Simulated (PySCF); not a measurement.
## Atomic calculation for Ne²⁺

System: Ne²⁺, configuration 1s2 2s1 2p5, multiplicity 3.
Method: unrestricted PBE, aug-cc-pwCVTZ, non-relativistic, point nucleus (PySCF).

The input:
```python
from pyscf import gto, scf, dft, mp, cc
import basis_set_exchange as bse
mol = gto.M(atom="Ne 0 0 0", charge=2, spin=2, symmetry="D2h",
            basis=gto.basis.parse(bse.get_basis("aug-cc-pwCVTZ", elements=["Ne"], fmt="nwchem")))
mf = dft.UKS(mol, xc="PBE")
mf.irrep_nelec = {'Ag': (2, 1), 'B1u': (1, 1), 'B2u': (1, 1), 'B3u': (1, 0)}
mf.kernel()
```

The script is an equivalent of what the driver set up; the driver started from orbitals of its own, so the log can be shorter than this script's would be, and it computed the properties (radii, ⟨L²⟩, response) afterwards. It held the occupations shell by shell, which the script's counts by irreducible representation don't always enforce.

Hardware: 1 CPU thread, shared host.

Output (extracts):
```
damping factor = 0
level_shift factor = 0
DIIS = <class 'pyscf.scf.diis.CDIIS'>
diis_start_cycle = 1
diis_space = 10
diis_damp = 0
SCF conv_tol = 1e-09
SCF conv_tol_grad = None
number electrons alpha = 5  beta = 3
XC functionals = PBE
    J. P. Perdew, K. Burke, and M. Ernzerhof.,  Phys. Rev. Lett. 77, 3865 (1996)
    J. P. Perdew, K. Burke, and M. Ernzerhof.,  Phys. Rev. Lett. 78, 1396 (1997)
    J. P. Perdew, K. Burke, and M. Ernzerhof.,  Phys. Rev. Lett. 77, 3865 (1996)
    J. P. Perdew, K. Burke, and M. Ernzerhof.,  Phys. Rev. Lett. 78, 1396 (1997)
cycle= 1 E= -125.699721978825  delta_E= -0.00725  |g|= 0.0131  |ddm|= 0.158
cycle= 2 E= -125.69974127433  delta_E= -1.93e-05  |g|= 0.00317  |ddm|= 0.0137
cycle= 3 E= -125.699742563824  delta_E= -1.29e-06  |g|= 0.00119  |ddm|= 0.00449
cycle= 4 E= -125.699742805713  delta_E= -2.42e-07  |g|= 8.62e-05  |ddm|= 0.00139
cycle= 5 E= -125.699742807241  delta_E= -1.53e-09  |g|= 5.02e-06  |ddm|= 0.000116
cycle= 6 E= -125.699742807246  delta_E= -4.86e-12  |g|= 8.25e-08  |ddm|= 6.29e-06
converged SCF energy = -125.699742807246  <S^2> = 2.0010703  2S+1 = 3.0007135
```

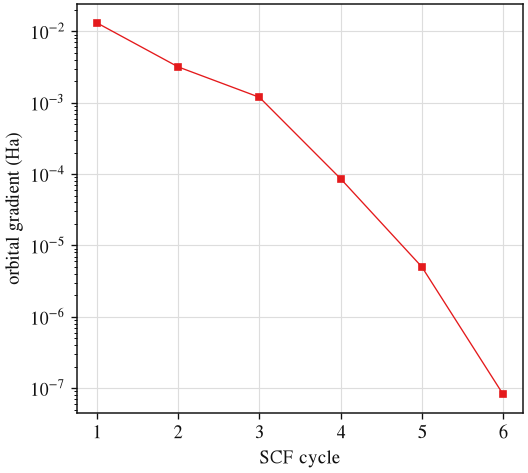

**Figure 1.** Convergence: orbital gradient against the SCF cycle. The residual falls at every step. It goes from 0.013 to 8.2×10⁻⁸ in 6 steps.

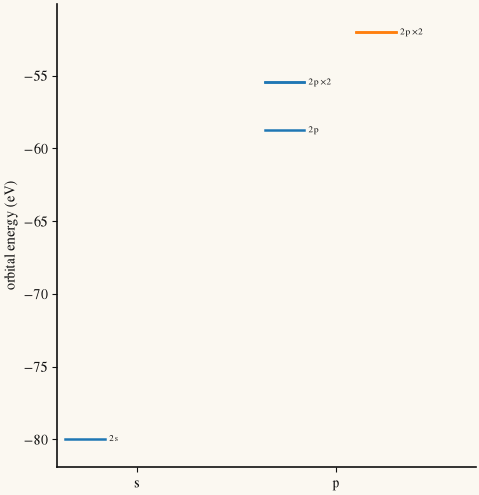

**Figure 2.** Orbital energies of the mean field, from the top down to −80.0 eV, by angular momentum, α spin at the left of each column and β at the right; ×n counts the orbitals under one label. Empty levels that the record names by l alone aren't drawn. The highest filled orbital is 2p β at −52.0 eV, the lowest empty one s β at −74.4 eV.

Summary:

| quantity | value |
| --- | --- |
| outcome | converged |
| total energy | −125.699743 hartree |
| kinetic energy | 125.448118 hartree |
| ⟨S²⟩ | 2.001 |
| ⟨L²⟩ | 2.00 |
| SCF iterations | 6 |

Remarks:

The driver held the occupations shell by shell, and empty s levels lie below the filled 2p. This is not the ground configuration of the species.
